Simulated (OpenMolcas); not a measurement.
Run report: CH, single-point calculation

CH, multiplicity 2, SMILES [CH], computed with HF/6-31G**, ROHF (OpenMolcas 26.06).

The geometry comes from this level: GFN2-xTB.

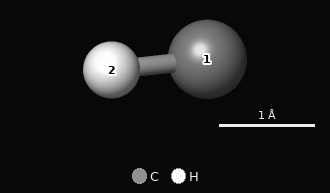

The structure (ball-and-stick view, seen at a tilt; atoms are numbered from 1 in the order of the input).

Input file:
```
* CH Hartree-Fock

&GATEWAY
  BASLIB = $CurrDir
  COORD
  2
  angstrom
  C        0.000000       0.000000       0.000000
  H        0.000000       0.000000       1.114340
  BASIS = 6-31Gss
  GROUP = NoSym

&SEWARD

&SCF
  UHF
  SPIN = 2
  PRORBITALS = 1 1

&RASSCF
  FILEORB = $Project.UnaOrb
  SPIN = 2
  NACTEL = 1 0 0
  INACTIVE = 3
  RAS2 = 1
  OUTORBITALS = Canonical
  ORBLISTING = Nothing
```

Launched with:
```bash
export MOLCAS_MEM=1860
pymolcas step1.input > step1.log
```

Log:
```
--- Start Module: gateway ---

                                              &GATEWAY

                       available to each process: 1.9 GB of memory, 1 thread

 Basis Set     1 Label: C.6-31GSS
 Basis set is read from library:.
 basistype.tbl is not found

 Basis Set     2 Label: H.6-31GSS
 Basis set is read from library:.
 basistype.tbl is not found

++    Symmetry information:
      ---------------------

                    Character Table for C1

                             E
                    a        1  x, y, xy, Rz, z, xz, Ry, yz, Rx, I
--

++    Basis set information:
      ----------------------

      Basis set label: C.6-31GSS.........

      Electronic valence basis set:
      ------------------
      Associated Effective Charge   6.000000 au
      Associated Actual Charge      6.000000 au
      Nuclear Model: Point charge

      Shell  nPrim  nBasis  Cartesian Spherical Contaminant
         s      10       3        X
         p       4       2        X
         d       1       1                 X

      Basis set label: H.6-31GSS.........

      Electronic valence basis set:
      ------------------
      Associated Effective Charge   1.000000 au
      Associated Actual Charge      1.000000 au
      Nuclear Model: Point charge

      Shell  nPrim  nBasis  Cartesian Spherical Contaminant
         s       4       2        X
         p       1       1        X
--

++    Molecular structure info:
      -------------------------

                    ************************************************
                    **** Cartesian Coordinates / bohr, angstrom ****
                    ************************************************

     Center  Label                x              y              z                     x              y              z
        1      C1               0.000000       0.000000       0.000000              0.000000       0.000000       0.000000
        2      H2               0.000000       0.000000       2.105797              0.000000       0.000000       1.114340
--

            Nuclear Potential Energy              2.84927694 au

--- Stop Module: gateway /rc=_RC_ALL_IS_WELL_ ---

--- Start Module: seward ---

                                              &SEWARD

                       available to each process: 1.9 GB of memory, 1 thread

               SEWARD will generate:
                  Multipole Moment integrals up to order  2
                  Kinetic Energy integrals
                  Nuclear Attraction integrals (point charge)
                  One-Electron Hamiltonian integrals
                  Velocity integrals
                  Orbital angular momentum around (  0.0000   0.0000   0.1632 )
                  Velocity quadrupole around (  0.0000   0.0000   0.1632 )
                  Two-Electron Repulsion integrals

                   Integrals are discarded if absolute value <: 1.00E-14
                   Integral cutoff threshold is set to       <: 1.00E-16

            Nuclear Potential Energy              2.84927694 au

      Basis set specifications :
      Symmetry species         a
      Basis functions           19

--- Stop Module: seward /rc=_RC_ALL_IS_WELL_ ---

--- Start Module: scf ---

                                                &SCF

                       available to each process: 1.9 GB of memory, 1 thread

++    Input section:
      --------------

      Header of the integral files:

      Cartesian coordinates in angstrom:
      -----------------------------------------------------
      No.  Label        X            Y            Z
      -----------------------------------------------------
       1   C1         0.00000000   0.00000000   0.00000000
       2   H2         0.00000000   0.00000000   1.11434000
      -----------------------------------------------------
      Nuclear repulsion energy =    2.84927694
--

++    Orbital specifications:
      -----------------------

      Symmetry species               1
                                     a
      Frozen orbitals                0
      Occupied orbitals alpha        4
      Occupied orbitals beta         3
      Secondary orbitals alpha      15
      Secondary orbitals beta       16
      Deleted orbitals               0
      Total number of orbitals      19
      Number of basis functions     19
--

      Molecular charge                           0.000

++    Optimization specifications:
      ----------------------------

      SCF Algorithm: Conventional USCF
      D(i)-D(i-1) density differences are used
      Number of density matrices in core                 5
      Maximum number of NDDO SCF iterations            400
      Maximum number of HF SCF iterations              400
      Threshold for SCF energy change             1.00E-09
      Threshold for density matrix                1.00E-04
      Threshold for Fock matrix                   1.50E-04
      Threshold for linear dependence             1.00E-09
      Threshold at which DIIS is turned on        1.50E-01
      Maximum depth in the DIIS procedure                5
      Maximum depth in the BFGS Hessian update          30
      Threshold at which QNR/C2DIIS is turned on  7.50E-02
      Threshold for Norm(delta) (QNR/C2DIIS)      1.00E-03
      All orbitals punched on: UHFORB
--

      Input vectors read from INPORB
      Orbital file label: *Guess orbitals

++ Convergence information
                               UHF SCF        iterations: Energy and convergence statistics

Iter     Tot. SCF        One-elec.       Two-elec.     Energy      Max Dij or  Max Fij      DNorm      TNorm      AccCon     Time
         Energy          Energy          Energy        Change      Delta Norm                                                in Sec.
   1   -38.209022977   -56.597291974    15.538992059   0.00E+00    1.48E-01*   1.08E-01*    3.09E+00   1.87E+01   None         0.
   2   -38.264263795   -56.660546199    15.547005465  -5.52E-02*   4.18E-02*   2.42E-02*    6.80E-01   1.87E+01   EDIIS        0.
   3   -38.266301797   -56.670341929    15.554763194  -2.04E-03*   4.12E-03*   1.12E-02*    1.34E-01   1.87E+01   c2DIIS       0.
   4   -38.266539568   -56.666554543    15.550738036  -2.38E-04*   2.88E-03*   8.20E-04*    1.14E-02   1.87E+01   QNRc2DIIS    0.
   5   -38.266543543   -56.666903597    15.551083115  -3.98E-06*   4.30E-03*   4.02E-04*    3.85E-03   1.87E+01   QNRc2DIIS    0.
   6   -38.266545813   -56.666593272    15.550770521  -2.27E-06*   7.59E-04    1.52E-04*    5.86E-03   1.87E+01   QNRc2DIIS    0.
   7   -38.266545953   -56.666656201    15.550833309  -1.41E-07*   1.04E-03*   1.25E-04     1.61E-03   1.87E+01   QNRc2DIIS    0.
   8   -38.266546059   -56.666697909    15.550874912  -1.06E-07*   8.03E-05    1.48E-05     2.62E-03   1.87E+01   QNRc2DIIS    0.
   9   -38.266546060   -56.666715931    15.550892933  -1.14E-09*   9.05E-06    2.28E-06     1.34E-04   1.87E+01   QNRc2DIIS    0.
  10   -38.266546060   -56.666713249    15.550890251  -3.08E-11    4.13E-06    7.98E-07     1.95E-05   1.87E+01   QNRc2DIIS    0.

       Convergence after  10 Iterations
--

 *****************************************************************************************************************************
 *                                             SCF/KS-DFT Program, Final results                                             *
 *                                                       Final Results                                                       *
 *****************************************************************************************************************************

::    Total SCF energy                                -38.2665460602
      One-electron energy                             -56.6667132490
      Two-electron energy                              15.5508902506
      Nuclear repulsion energy                          2.8492769382
      Kinetic energy (interpolated)                    38.2921659116
      Virial theorem                                    0.9993309375
      Total spin, S(S+1)                                0.7557936947
      Total spin, S                                     0.5028926636
      Max non-diagonal density matrix element           0.0000020815
      Max non-diagonal Fock matrix element              0.0000004744

      All orbitals with orbital energies smaller than  E(LUMO)+0.5 are printed

++    Molecular orbitals:
      -------------------

      Title: UHF orbitals (alpha)

      Molecular orbitals for symmetry species 1: a

          Orbital            1         2         3         4         5         6
          Energy          -11.3157   -0.8744   -0.4626   -0.4159    0.0608    0.2750
          Occ. No.          1.0000    1.0000    1.0000    1.0000    0.0000    0.0000

--

      All orbitals with orbital energies smaller than  E(LUMO)+0.5 are printed

++    Molecular orbitals:
      -------------------

      Title: UHF orbitals (beta)

      Molecular orbitals for symmetry species 1: a

          Orbital            1         2         3         4         5         6
          Energy          -11.2923   -0.7805   -0.4236    0.0857    0.1439    0.2906
          Occ. No.          1.0000    1.0000    1.0000    0.0000    0.0000    0.0000

--

++    Molecular charges:
      ------------------

      Mulliken charges per centre and basis function type
      ---------------------------------------------------

                            C1                      H2
                     alpha        beta       alpha        beta
      1s           1.9582      1.9041      0.4181      0.4878
      2px          0.6460      0.0000      0.0020      0.0000
      2pz          0.6106      0.5953      0.0052      0.0051
      2py          0.3503      0.0000      0.0011      0.0000
      3d2+         0.0000      0.0000      0.0000      0.0000
      3d1+         0.0004      0.0000      0.0000      0.0000
      3d0          0.0074      0.0073      0.0000      0.0000
      3d1-         0.0002      0.0000      0.0000      0.0000
      3d2-         0.0005      0.0003      0.0000      0.0000
      Total        3.5735      2.5071      0.4265      0.4929
      Total              6.0806                  0.9194

      Charge           -0.0806                  0.0806

      Total electronic charge=    7.000000

      Total            charge=   -0.000000
--

++    Molecular orbitals:
      -------------------

      Title: Natural orbitals

      Molecular orbitals for symmetry species 1: a

          Orbital            1         2         3         4         5         6         7         8         9        10
          Energy          -11.2894   -0.5119   -0.7706   -0.1191    1.0906    1.1563    1.0053    0.0734    0.7733    0.8107
          Occ. No.          2.0000    1.9998    1.9973    1.0000    0.0027    0.0002    0.0000    0.0000    0.0000    0.0000

          Orbital           11        12        13        14        15        16        17        18        19
          Energy            0.8040    1.2819    1.7846    1.7789    1.9896    2.5195    3.0725    2.7387    2.7515
          Occ. No.          0.0000    0.0000    0.0000    0.0000    0.0000    0.0000    0.0000    0.0000    0.0000

--

++    Molecular properties:
      ---------------------

      Charge (e):
                      =   -0.0000
      Dipole Moment (debye):
      Origin of the operator (angstrom)=    0.0000    0.0000    0.0863
                   X= -6.6242E-16               Y=  8.9067E-16               Z=  1.5667E+00           Total=  1.5667E+00
      Quadrupole Moment (debye*angstrom):
      Origin of the operator (angstrom)=    0.0000    0.0000    0.0863
                  XX= -6.6321E+00              XY=  9.1508E-01              XZ= -1.9493E-16              YY= -6.0631E+00
                  YZ= -7.7371E-16              ZZ= -7.3770E+00
      In traceless form (debye*angstrom)
                  XX=  8.7985E-02              XY=  1.3726E+00              XZ= -2.9239E-16              YY=  9.4140E-01
                  YZ= -1.1606E-15              ZZ= -1.0294E+00
--

--- Stop Module: scf /rc=_RC_ALL_IS_WELL_ ---

--- Start Module: rasscf ---

                                              &RASSCF

                       available to each process: 1.9 GB of memory, 1 thread

      Header of the ONEINT file:
      --------------------------

      OrdInt status: non-squared

      Cartesian coordinates in angstrom:
      -----------------------------------------------------
      No.  Label        X            Y            Z
      -----------------------------------------------------
       1   C1         0.00000000   0.00000000   0.00000000
       2   H2         0.00000000   0.00000000   1.11434000
      -----------------------------------------------------
      Nuclear repulsion energy =    2.84927694

++    Wave function specifications:
      -----------------------------

      Number of closed shell electrons           6
      Number of electrons in active shells       1
      Max number of holes in RAS1 space          0
      Max nr of electrons in RAS3 space          0
      Number of inactive orbitals                3
      Number of active orbitals                  1
      Number of secondary orbitals              15
      Spin quantum number                      0.5
      State symmetry                             1
--

++    Orbital specifications:
      -----------------------

      Symmetry species                           1
                                                 a
      Frozen orbitals                            0
      Inactive orbitals                          3
      Active orbitals                            1
      RAS1 orbitals                              0
      RAS2 orbitals                              1
      RAS3 orbitals                              0
      Secondary orbitals                        15
      Deleted orbitals                           0
      Number of basis functions                 19
--

++    CI expansion specifications:
      ----------------------------

      Number of CSFs                             1
      Number of determinants                     1
      Number of root(s) required                 1
      Root chosen for geometry opt.              1
      CI root used                               1

      highest root included in the CI            1
      max. size of the explicit Hamiltonian      1
--

++    Optimization specifications:
      ----------------------------

      RASSCF algorithm: Conventional
      Maximum number of macro iterations       200
      Maximum number of SX iterations          100
      Threshold for RASSCF energy            1.000E-08
      Threshold for max MO rotation          1.000E-01
      Threshold for max BLB element          1.000E-04
      Level shift parameter                  5.000E-01
      Make Quasi-Newton update
--

      The MO-coefficients are taken from the file:
      step1.UnaOrb
      Title:UHF natural orbitals

      Total molecular charge    0.00

      ************************************************************************************************************************
      *                                            Wave function control section                                             *
      ************************************************************************************************************************

                                         RASSCF iterations: Energy and convergence statistics
                                         ----------------------------------------------------

          iter iter root      energy       change     param      element    value   shift minimum  type update hh:mm:ss
 Nr of preliminary CI iterations:   1
        1   1    8    1   -38.26300263    0.00E+00  -2.87E-03    4   9 1  3.45E-03*  0.31   0.00    SX    NO    0:00:00
        2   1    8    1   -38.26301916   -1.65E-05*  1.11E-03    4   9 1  1.33E-03*  0.31   0.00    SX    NO    0:00:00
        3   1    7    1   -38.26302225   -3.09E-06*  5.27E-04    4   9 1  6.33E-04*  0.31   0.00    SX    NO    0:00:00
        4   1    7    1   -38.26302299   -7.33E-07* -2.59E-04    4   9 1  3.12E-04*  0.31   0.00    SX    NO    0:00:00
        5   1    6    1   -38.26302316   -1.78E-07* -2.55E-04    4   9 1  1.55E-04*  0.31   1.98    LS   YES    0:00:00
        6   1    5    1   -38.26302322   -5.80E-08* -6.66E-06    3  12 1  1.54E-05   0.31   1.00    QN   YES    0:00:00
        7   1    5    1   -38.26302322   -6.16E-10  -7.11E-06    2   6 1  7.58E-06   0.31   2.02    QN   YES    0:00:00
      Convergence after  7 iterations
        8   1    5    1   -38.26302322   -2.30E-10  -7.11E-06    2  12 1 -1.10E-06   0.31   2.02    QN   YES    0:00:00

      ************************************************************************************************************************
                                                      Wave function printout:
                       occupation of active orbitals, and spin coupling of open shells (u,d: Spin up or down)
      ************************************************************************************************************************

      Note: transformation to natural orbitals
      has been made, which may change the order of the CSFs.

      printout of CI-coefficients larger than  0.05 for root  1
      energy=     -38.263023
      conf/sym  1     Coeff  Weight
             1  u   1.00000 1.00000

      Natural orbitals and occupation numbers for root  1
      sym 1:   1.000000

      ************************************************************************************************************************
      *                                                    Final results                                                     *
      ************************************************************************************************************************

++    Final optimization conditions:
      ------------------------------

      Average CI energy                             -38.26302322
      RASSCF energy for state  1                    -38.26302322
      Super-CI energy                                -0.00000000
      RASSCF energy change                           -0.00000000
      Max change in MO coefficients              -1.965E-05
      Max non-diagonal density matrix element    -7.114E-06
      Maximum BLB matrix element                 -1.099E-06
      (orbital pair   2,  12 in symmetry   1)
      Norm of electronic gradient            2.332E-06
--

      Final state energy(ies):
      ------------------------

::    RASSCF root number  1 Total energy:    -38.26302322
      Von Neumann Entropy (Root   1) =  0.50000

      Mulliken population analysis for root number:  1
      -----------------------------------------------

++    Molecular charges:
      ------------------

      Mulliken charges per centre
      ---------------------------

                C1      H2
      Total    6.0843  0.9157

      N-E     -0.0843  0.0843

      Total electronic charge=    7.000000

      Total            charge=   -0.000000
--

      Expectation values of various properties for root number:  1
      -----------------------------------------------------------

++    Molecular properties:
      ---------------------

      Charge (e):
                      =   -0.0000
      Dipole Moment (debye):
      Origin of the operator (angstrom)=    0.0000    0.0000    0.0863
                   X= -2.9321E-13               Y= -7.1177E-14               Z=  1.5678E+00           Total=  1.5678E+00
      Quadrupole Moment (debye*angstrom):
      Origin of the operator (angstrom)=    0.0000    0.0000    0.0863
                  XX= -6.6500E+00              XY=  9.2232E-01              XZ=  1.2458E-13              YY= -6.0766E+00
                  YZ=  3.3878E-14              ZZ= -7.3656E+00
      In traceless form (debye*angstrom)
                  XX=  7.1073E-02              XY=  1.3835E+00              XZ=  1.8688E-13              YY=  9.3124E-01
                  YZ=  5.0816E-14              ZZ= -1.0023E+00
--

      Mulliken spin population analysis for root number:  1
      ---------------------------------------------------

++    Molecular charges:
      ------------------

      Mulliken spin population per centre
      ---------------------------

                C1      H2
      Total    0.9968  0.0032

      Total electronic spin=    1.000000
--

      Canonical orbitals are written to the RASORB file
      Natural orbitals for root   1 are written to the RASORB.1 file
      Spin density orbitals for root   1 are written to the SPDORB.1 file

--- Stop Module: rasscf /rc=_RC_ALL_IS_WELL_ ---

.##################.
.# Happy landing! #.
.##################.

    Timing: Wall=2.09 User=1.57 System=0.51
```

Key numbers:

- outcome: converged
- total energy: −38.263023 hartree
- basis functions: 19
- dipole moment: 1.57 debye
- hardware: 1 thread of Arm Neoverse V1, 24 GiB of memory available, shared host
- wall time: 2.4 s
- peak memory: 0.37 GiB
